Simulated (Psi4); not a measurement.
# UMP2/cc-pVDZ (density fitting, density fitting for correlation, sweep point 1) run of CH6ClSi2 (SMILES C[Si]([SiH3])Cl)

What is the vertical ionisation energy of CH6ClSi2 at UMP2/cc-pVDZ (density fitting, density fitting for correlation, sweep point 1)? Input form: a Python script.

The calculation is run with Psi4 1.11.

## 1. Starting point

CH6ClSi2 has 10 atoms, charge 0, and is taken as a doublet. As SMILES, `C[Si]([SiH3])Cl`. The coordinates come from a PBE0-D4/def2-TZVP relaxation.

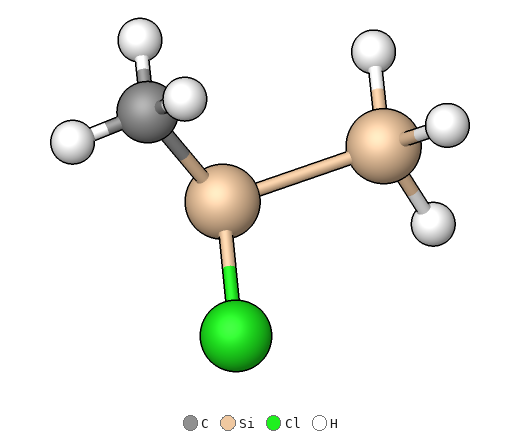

The structure, seen from a chosen angle (carbon grey, silicon light orange, chlorine green, hydrogen white).

## 2. The energy at UMP2/cc-pVDZ (density fitting, density fitting for correlation, sweep point 1)

calc.py

```python
import psi4

psi4.set_memory('1600 MB')
psi4.set_num_threads(1)
psi4.set_output_file('psi4.out', False)

geom = psi4.geometry("""
0 2
C     -0.817600     1.375900    -0.759000
Si    -0.393400    -0.447400    -0.745400
Si     1.253500    -1.073900     0.791400
Cl    -2.123100    -1.512600    -0.330000
H      0.078700     1.966200    -0.965000
H     -1.223500     1.680800     0.209700
H     -1.561600     1.592100    -1.528300
H      1.490500    -2.535600     0.676400
H      0.871400    -0.750900     2.195100
H      2.508200    -0.345800     0.457800
symmetry c1
""")

psi4.set_options({
    'basis': 'cc-pVDZ',
    'reference': 'uhf',
    'puream': True,
    'scf_type': 'df',
    'num_frozen_docc': 16,
    'maxiter': 100,
})

energy_value = psi4.energy('mp2')
print(f'total energy {energy_value:.8f} hartree = {energy_value * 27.211386:.5f} eV')
```

Launch:

```sh
python calc.py
```

psi4.out:

```text
[...]
  Running in c1 symmetry.
[...]
  Nuclear repulsion =  257.389575034731365
[...]
  Multiplicity = 2
[...]
  Nalpha       = 29
  Nbeta        = 28
[...]
    Number of basis functions: 98
[...]
   @DF-UHF iter   1: -1078.65745572705237   -6.09737e-01   3.38315e-03 DIIS/ADIIS
[...]
   @DF-UHF iter  14: -1078.75123337411856   -6.36646e-12   5.66135e-09 DIIS
[...]
   @S^2 Observed:                7.567037098E-01
[...]
    Orbital Energies [Eh]
    ---------------------
    Alpha Occupied:
       1A   -104.816490     2A    -68.818990     3A    -68.785010
       4A    -11.233918     5A    -10.545169     6A     -8.012458
       7A     -8.010350     8A     -8.009481     9A     -6.167850
      10A     -6.136225    11A     -4.278615    12A     -4.271051
      13A     -4.269163    14A     -4.242479    15A     -4.241816
      16A     -4.241457    17A     -1.093458    18A     -0.965055
      19A     -0.750629    20A     -0.652706    21A     -0.580579
      22A     -0.578126    23A     -0.511800    24A     -0.497422
      25A     -0.488238    26A     -0.479008    27A     -0.472628
      28A     -0.409572    29A     -0.316340
    Alpha Virtual:
[...]
  @DF-UHF Final Energy: -1078.75123337411856
   => Energetics <=
    Nuclear Repulsion Energy =            257.3895750347313651
    One-Electron Energy =               -2005.0214729117924435
    Two-Electron Energy =                 668.8806645029424089
    Total Energy =                      -1078.7512333741185557
  UHF NO Occupations:
  HONO-2 :   27  A 1.9997493
  HONO-1 :   28  A 1.9972975
[...]
 Multipole Moments:
 ------------------------------------------------------------------------------------
     Multipole            Electronic (a.u.)      Nuclear  (a.u.)        Total (a.u.)
 ------------------------------------------------------------------------------------
 L = 1.  Multiply by 2.5417464519 to convert [e a0] to [Debye]
 Dipole X            :         -6.0265276            6.5122383            0.4857107
 Dipole Y            :         -5.5737738            6.2305692            0.6567953
 Dipole Z            :         -2.1998826            2.0819092           -0.1179734
 Magnitude           :                                                    0.8253561
[...]
```

Standard output:

```text
total energy -1079.21179549 hartree = -29366.84874 eV
```

Wall time 4.8 s (1 thread of AMD EPYC 7R43 (Zen 3), shared host); peak memory 0.27 GiB.

## 3. The singlet cation, same level

run.py

```python
import psi4

psi4.set_memory('1600 MB')
psi4.set_num_threads(1)
psi4.set_output_file('output.dat', False)

geom = psi4.geometry("""
1 1
C     -0.817600     1.375900    -0.759000
Si    -0.393400    -0.447400    -0.745400
Si     1.253500    -1.073900     0.791400
Cl    -2.123100    -1.512600    -0.330000
H      0.078700     1.966200    -0.965000
H     -1.223500     1.680800     0.209700
H     -1.561600     1.592100    -1.528300
H      1.490500    -2.535600     0.676400
H      0.871400    -0.750900     2.195100
H      2.508200    -0.345800     0.457800
symmetry c1
""")

psi4.set_options({
    'basis': 'cc-pVDZ',
    'reference': 'rhf',
    'puream': True,
    'scf_type': 'df',
    'num_frozen_docc': 16,
})

e = psi4.energy('mp2', molecule=geom)
print(f'mp2 energy: {e:.10f} Eh')
```

Launch:

```sh
python run.py
```

output.dat:

```text
[...]
  Running in c1 symmetry.
[...]
  Nuclear repulsion =  257.389575034731365
[...]
  Multiplicity = 1
[...]
  Nalpha       = 28
  Nbeta        = 28
[...]
    Number of basis functions: 98
[...]
   @DF-RHF iter   1: -1078.35886194844397   -3.11144e-01   3.68899e-03 DIIS/ADIIS
[...]
   @DF-RHF iter  13: -1078.47227788679743   -5.68434e-12   3.25488e-09 DIIS
[...]
    Orbital Energies [Eh]
    ---------------------
    Doubly Occupied:
       1A   -105.035330     2A    -69.095547     3A    -68.979895
       4A    -11.432973     5A    -10.762259     6A     -8.228951
       7A     -8.226678     8A     -8.226079     9A     -6.438516
      10A     -6.330870    11A     -4.543626    12A     -4.541951
      13A     -4.540344    14A     -4.437240    15A     -4.435958
      16A     -4.435918    17A     -1.299628    18A     -1.159951
      19A     -0.938936    20A     -0.840199    21A     -0.769565
      22A     -0.765637    23A     -0.711106    24A     -0.680047
      25A     -0.675253    26A     -0.659425    27A     -0.657126
      28A     -0.608803
[...]
  @DF-RHF Final Energy: -1078.47227788679743
   => Energetics <=
    Nuclear Repulsion Energy =            257.3895750347313651
    One-Electron Energy =               -1992.8080836798617383
    Two-Electron Energy =                 656.9462307583328311
    Total Energy =                      -1078.4722778867974284
[...]
 Multipole Moments:
 ------------------------------------------------------------------------------------
     Multipole            Electronic (a.u.)      Nuclear  (a.u.)        Total (a.u.)
 ------------------------------------------------------------------------------------
 L = 1.  Multiply by 2.5417464519 to convert [e a0] to [Debye]
 Dipole X            :         -5.5315647            6.5122383            0.9806736
 Dipole Y            :         -5.2716075            6.2305692            0.9589616
 Dipole Z            :         -2.7637541            2.0819092           -0.6818449
 Magnitude           :                                                    1.5317443
[...]
```

On the terminal:

```text
mp2 energy: -1078.9323409178 Eh
```

Run time: 4.2 s. Hardware: 1 thread of AMD EPYC 7R43 (Zen 3), shared host; peak memory 0.27 GiB.

## 4. Outcome

At UMP2/cc-pVDZ (density fitting, density fitting for correlation, sweep point 1), 16 core orbitals frozen:

| quantity | value |
| --- | --- |
| doublet CH6ClSi2: total energy | -1079.21180 Eh |
| doublet CH6ClSi2: HOMO energy (Hartree–Fock orbitals) (highest over α and β) | -8.61 eV |
| doublet CH6ClSi2: LUMO energy (Hartree–Fock orbitals) (lowest over α and β) | 1.21 eV |
| doublet CH6ClSi2: correlation energy (16 core orbitals frozen) | -460.6 mEh |
| doublet CH6ClSi2: ⟨S²⟩ of the reference determinant | 0.757 |
| singlet cation: total energy | -1078.93234 Eh |
| singlet cation: HOMO energy (Hartree–Fock orbitals) | -16.57 eV |
| singlet cation: LUMO energy (Hartree–Fock orbitals) | -6.50 eV |
| singlet cation: HOMO–LUMO gap (Hartree–Fock orbitals) | 10.07 eV |
| singlet cation: correlation energy (16 core orbitals frozen) | -460.1 mEh |
| vertical ionisation energy (to the singlet cation) | 7.604 eV |

The vertical ionisation energy comes to 7.60 eV (734 kJ/mol). Only the singlet of the ionised species was computed; a triplet could lie lower.
